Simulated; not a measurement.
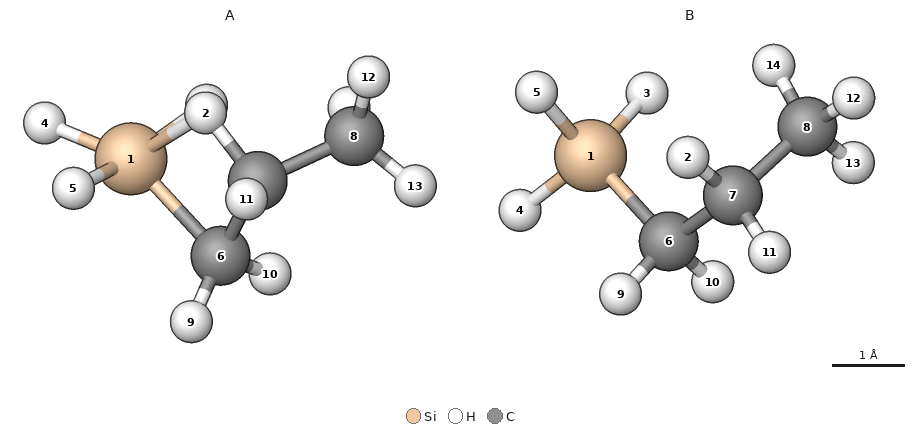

Two geometries of C3H10Si (started from a transition state, displaced along its imaginary mode), drawn at one scale. One is the start of a relaxation, the other its converged end. A ball-and-stick model, seen at a tilt.

Computed with an electronic-structure code, RKS PBE0-D4/def2-TZVP. Set-up: force threshold 0.005 eV/Å; at most 200 steps.

> Which geometry has the lower energy?

Structure B is the relaxed one. The largest move after the best rigid fit is that of H5, 1.51 Å. Largest moves by element: H 1.51 Å, C 0.43 Å, Si 0.41 Å. Some distances before and after: Si1–H2 1.755 → 3.073 Å, Si1–C7 2.218 → 2.889 Å, H2–C7 1.193 → 1.096 Å, Si1–H3 1.536 → 1.488 Å. Bonds break: Si1–H2 (1.76 → 3.07 Å). Bond angles that change, for instance: H3–Si1–H5 158.1° → 108.0°, H4–Si1–C6 149.2° → 109.9°, Si1–C6–C7 81.4° → 115.5°. Over 19 geometry steps the energy falls by 235.0 kJ/mol. Largest force component: 1.5 eV/Å at the start, 0.0019 eV/Å at the end. The run took about 4 core-minutes on a shared host.
